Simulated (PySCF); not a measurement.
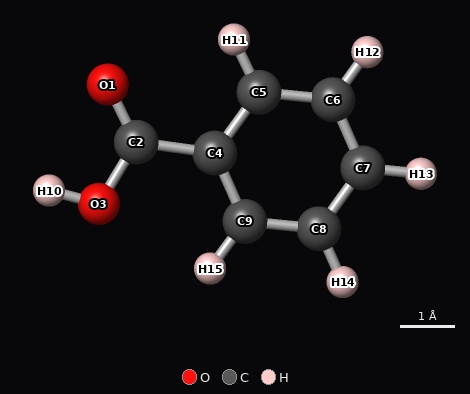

**Figure 1.** The input geometry of the first run (ball-and-stick view, seen on its broad side; atoms are numbered from 1 in the order of the input).

**C7H6O2: one change and its effect**

System: C7H6O2.
Method of the first run: TDDFT PBE0/def2-SVPD, vertical, gas phase, core orbitals frozen in the response (PySCF 2.14.0).

The geometry comes from this level: PBE0-D3(BJ)/def2-SVP. Text and figures count atoms from 1; the logs count them from 0 in places.

## The input, the first run
```
{"job": {"kind": "uv", "xc": "PBE0", "basis": "def2-SVPD", "nstates": 12, "ntriplets": 4}, "charge": 0, "multiplicity": 1}
O      2.019225     1.566404     0.058479
C      1.583829     0.477870    -0.222683
O      2.349985    -0.483697    -0.758148
C      0.173571     0.055734    -0.022568
C     -0.715702     0.984020     0.529142
C     -2.045989     0.635007     0.735229
C     -2.491972    -0.642071     0.390913
C     -1.607542    -1.570104    -0.159293
C     -0.275106    -1.224101    -0.367096
H      3.237045    -0.103526    -0.842837
H     -0.336718     1.974906     0.788122
H     -2.740437     1.360110     1.166025
H     -3.537522    -0.916281     0.552839
H     -1.959230    -2.569060    -0.427785
H      0.426912    -1.940380    -0.796719
```

The first line tells a small driver script what to run in PySCF; the rest is the geometry in Å.

Hardware: 8 threads of Arm Neoverse V2, 24 GiB of memory available, shared host.

## Output (the first run)
```
coarse grid: 13496 points
cycle   1  E = -419.8444185038  dE =  1.632e+00  |g| = 8.774e-01  |ddm| = 1.654e+01
cycle   2  E = -419.5268064776  dE =  3.176e-01  |g| = 1.567e+00  |ddm| = 6.231e+00
cycle   3  E = -419.9823404431  dE = -4.555e-01  |g| = 2.777e-01  |ddm| = 4.256e+00
cycle   4  E = -419.9971660757  dE = -1.483e-02  |g| = 7.457e-02  |ddm| = 7.101e-01
cycle   5  E = -419.9980997415  dE = -9.337e-04  |g| = 2.229e-02  |ddm| = 1.748e-01
cycle   6  E = -419.9982188680  dE = -1.191e-04  |g| = 5.752e-03  |ddm| = 1.333e-01
cycle   7  E = -419.9982262035  dE = -7.336e-06  |g| = 2.259e-03  |ddm| = 2.290e-02
final grid: 133104 points
cycle   8  E = -420.0704138321  dE = -1.964e-05  |g| = 1.105e-02  |ddm| = 2.793e-01
cycle   9  E = -420.0703649632  dE =  4.887e-05  |g| = 1.899e-02  |ddm| = 9.934e-02
cycle  10  E = -420.0704394343  dE = -7.447e-05  |g| = 2.276e-03  |ddm| = 5.175e-02
cycle  11  E = -420.0704405120  dE = -1.078e-06  |g| = 3.854e-04  |ddm| = 7.468e-03
cycle  12  E = -420.0704405377  dE = -2.577e-08  |g| = 1.490e-04  |ddm| = 1.330e-03
cycle  13  E = -420.0704405431  dE = -5.387e-09  |g| = 4.698e-05  |ddm| = 8.302e-04
cycle  14  E = -420.0704405437  dE = -5.519e-10  |g| = 1.740e-05  |ddm| = 1.888e-04
converged SCF energy = -420.0704405437

Static polarisability (au): isotropic 87.648, principal 50.457 94.587 117.900

Singlet excitations
state   eV       nm        f      main configurations
  1   4.9989    248.0   0.00001   H-2->L 0.95
  2   5.0268    246.6   0.01871   H->L 0.72, H-1->L+1 0.18
  3   5.5574    223.1   0.22321   H-1->L 0.79, H->L+1 0.10, H->L 0.09
  4   6.5822    188.4   0.17985   H-1->L+1 0.63, H->L 0.15
  5   6.6352    186.9   0.00005   H-2->L+1 0.99
  6   6.7918    182.5   0.57766   H->L+1 0.76
  7   6.8981    179.7   0.00000   H-4->L 0.98
  8   7.0536    175.8   0.06606   H-3->L 0.82
  9   7.1945    172.3   0.00049   H->L+2 0.84, H->L+3 0.14
 10   7.2518    171.0   0.00115   H-1->L+2 0.90, H-1->L+3 0.08
 11   7.3108    169.6   0.00162   H-5->L 0.94
 12   7.6249    162.6   0.04899   H-2->L+2 0.85

Triplet excitations (Tamm-Dancoff, eV): 3.7806 4.2145 4.5957 4.6015
```

The input of the second run differs as follows (lines with − go, lines with + come):
```diff
-"xc": "PBE0"
+"xc": "CAM-B3LYP"
```

How does the second run compare with the first run?

The total energies belong to different methods, so their difference says nothing on which is more stable or more accurate. The HOMO goes from −7.70 to −8.90 eV. The LUMO goes from −1.59 to −0.52 eV. The lowest excitation goes from 5.00 to 5.13 eV. The strongest computed line goes from 6.79 to 6.84 eV (the strongest in each run, whichever transition that is). The functional changes from PBE0 to CAM-B3LYP. The number of SCF iterations is the same.

## Output (the second run)
```
coarse grid: 13496 points
cycle   1  E = -420.0796382936  dE =  1.884e+00  |g| = 9.261e-01  |ddm| = 2.221e+01
cycle   2  E = -419.9067892567  dE =  1.728e-01  |g| = 1.387e+00  |ddm| = 5.698e+00
cycle   3  E = -420.2465787337  dE = -3.398e-01  |g| = 1.811e-01  |ddm| = 4.276e+00
cycle   4  E = -420.2519795606  dE = -5.401e-03  |g| = 7.543e-02  |ddm| = 4.862e-01
cycle   5  E = -420.2530026007  dE = -1.023e-03  |g| = 1.322e-02  |ddm| = 1.700e-01
cycle   6  E = -420.2530418923  dE = -3.929e-05  |g| = 4.454e-03  |ddm| = 1.037e-01
cycle   7  E = -420.2530469454  dE = -5.053e-06  |g| = 1.345e-03  |ddm| = 2.143e-02
final grid: 133104 points
cycle   8  E = -420.3454653479  dE = -3.491e-05  |g| = 3.353e-03  |ddm| = 2.471e-01
cycle   9  E = -420.3454644599  dE =  8.880e-07  |g| = 4.175e-03  |ddm| = 2.986e-02
cycle  10  E = -420.3454682836  dE = -3.824e-06  |g| = 7.068e-04  |ddm| = 1.716e-02
cycle  11  E = -420.3454683787  dE = -9.505e-08  |g| = 2.457e-04  |ddm| = 3.037e-03
cycle  12  E = -420.3454683908  dE = -1.213e-08  |g| = 9.152e-05  |ddm| = 1.218e-03
cycle  13  E = -420.3454683929  dE = -2.118e-09  |g| = 2.361e-05  |ddm| = 3.478e-04
cycle  14  E = -420.3454683931  dE = -1.965e-10  |g| = 6.896e-06  |ddm| = 1.305e-04
converged SCF energy = -420.3454683931

Static polarisability (au): isotropic 87.255, principal 50.627 94.622 116.516

Singlet excitations
state   eV       nm        f      main configurations
  1   5.1297    241.7   0.01821   H->L 0.65, H-1->L+1 0.20, H-1->L 0.10
  2   5.2655    235.5   0.00001   H-2->L 0.87, H-2->L+6 0.11
  3   5.6440    219.7   0.21037   H-1->L 0.74, H->L 0.13, H->L+1 0.11
  4   6.7422    183.9   0.26115   H-1->L+1 0.65, H->L 0.20
  5   6.8401    181.3   0.62841   H->L+1 0.76, H-1->L 0.10
  6   7.2230    171.7   0.00000   H-4->L 0.95
  7   7.3748    168.1   0.00054   H->L+2 0.55, H->L+3 0.38
  8   7.4497    166.4   0.00346   H-1->L+2 0.65, H-1->L+3 0.28
  9   7.4611    166.2   0.05231   H-3->L 0.63, H-2->L+2 0.26
 10   7.5220    164.8   0.00004   H-2->L+1 0.89
 11   7.6386    162.3   0.00198   H-5->L 0.87
 12   7.9131    156.7   0.12173   H-2->L+2 0.61, H-3->L 0.28

Triplet excitations (Tamm-Dancoff, eV): 3.8219 4.3413 4.6702 4.8527
```

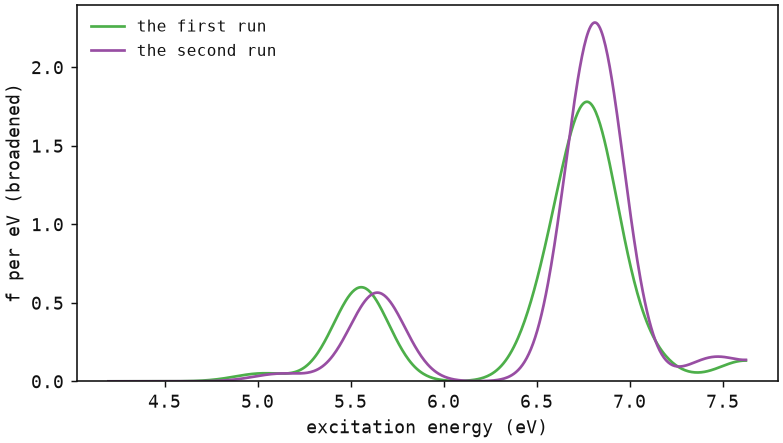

**Figure 2.** Absorption of the two runs from their computed states, each broadened by a Gaussian of 0.35 eV full width; the range ends where the shorter list of states ends.

## The two runs side by side

```tsv
quantity	the first run	the second run
outcome	converged	converged
total energy (hartree)	−420.070441	−420.345468
HOMO (eV)	−7.70	−8.90
LUMO (eV)	−1.59	−0.52
dipole moment (D)	2.11	2.13
lowest excitation (eV)	5.00	5.13
SCF iterations	14	14
strongest computed line (eV)	6.79	6.84
basis functions	234	234
wall time (shared host)	51 s	66 s
```
